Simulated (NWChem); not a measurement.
**Run report: C₂H₆Si (charge +1), single-point calculation**

C₂H₆Si, charge +1, multiplicity 2, computed with HF/3-21G, UHF (NWChem 7.3.0).

The geometry is that of the parent species in another charge or spin state. The geometry comes from this level: PBE0-D4/def2-TZVP.

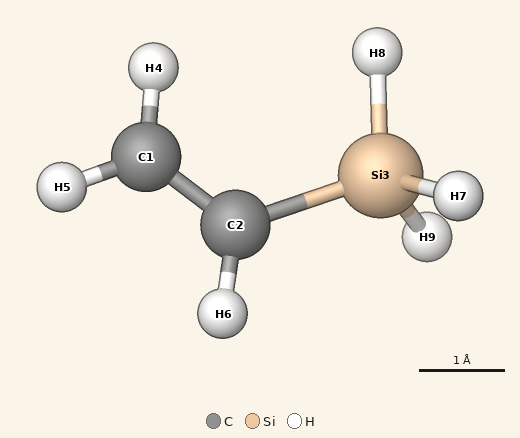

*The input geometry (ball-and-stick view, seen at a tilt; atoms are numbered from 1 in the order of the input).*

## Results in brief

- outcome: converged
- total energy: −365.819068 hartree
- basis functions: 43
- ⟨S²⟩: 0.755
- hardware: 1 thread of Intel Xeon (Granite Rapids), 16 GiB of memory available, shared host
- wall time: 3 s
- peak memory: 0.098 GiB

## The input
```python
from ase.io import read
from ase.calculators.nwchem import NWChem

molecule = read('c2h6si.xyz')

calc = NWChem(
    label='c2h6si',
    theory='scf',
    memory='2200 mb',
    basis='3-21G',
    basispar='spherical bse',
    charge=1,
    scf={'nopen': '1', 'uhf': None, 'thresh': '1e-08', 'maxiter': '80'},
    task='energy',
)
molecule.calc = calc

print(f"energy = {molecule.get_potential_energy():.6f} eV")
```

## File c2h6si.xyz
```
9

C     -0.713700     0.870200    -1.048300
C     -0.071300     0.712500     0.105600
Si     0.560600    -0.932000     0.700100
H     -0.905700     0.033000    -1.713900
H     -1.076700     1.838600    -1.381500
H      0.089400     1.592000     0.727600
H      2.035800    -0.893900     0.893800
H      0.223400    -1.972400    -0.307300
H     -0.053200    -1.294300     2.006700
```

## File c2h6si.nwi
```
title "c2h6si"

permanent_dir c2h6si

scratch_dir c2h6si

start c2h6si

geometry units angstrom nocenter noautosym noautoz
  C  -7.1370000000000000e-01 8.7019999999999997e-01 -1.0483000000000000e+00
  C  -7.1300000000000002e-02 7.1250000000000002e-01 1.0560000000000000e-01
  Si 5.6059999999999999e-01 -9.3200000000000005e-01 7.0009999999999994e-01
  H  -9.0569999999999995e-01 3.3000000000000002e-02 -1.7139000000000000e+00
  H  -1.0767000000000000e+00 1.8386000000000000e+00 -1.3815000000000000e+00
  H  8.9399999999999993e-02 1.5920000000000001e+00 7.2760000000000002e-01
  H  2.0358000000000001e+00 -8.9390000000000003e-01 8.9380000000000004e-01
  H  2.2339999999999999e-01 -1.9723999999999999e+00 -3.0730000000000002e-01
  H  -5.3199999999999997e-02 -1.2943000000000000e+00 2.0066999999999999e+00
end

charge 1

memory 2200 mb

basis spherical bse noprint
   * library 3-21G
end

scf
  nopen 1
  uhf
  thresh 1e-08
  maxiter 80
end

task scf energy
```

Command:
```bash
export ASE_NWCHEM_COMMAND="nwchem PREFIX.nwi > PREFIX.nwo"
python run.py
```

## The program's output
```
energy = -9954.443875 eV
```

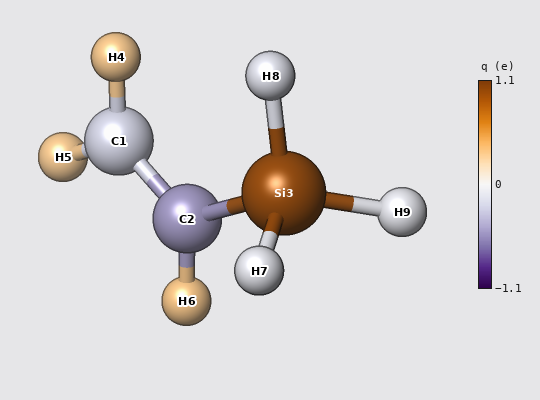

*Mulliken charges, as the colour of each atom (ball-and-stick view, seen at a tilt; atoms are numbered from 1 in the order of the input; Mulliken charges depend strongly on the basis).*

By element: C −0.54 to −0.24, Si +1.00 and H −0.13 to +0.37 e.
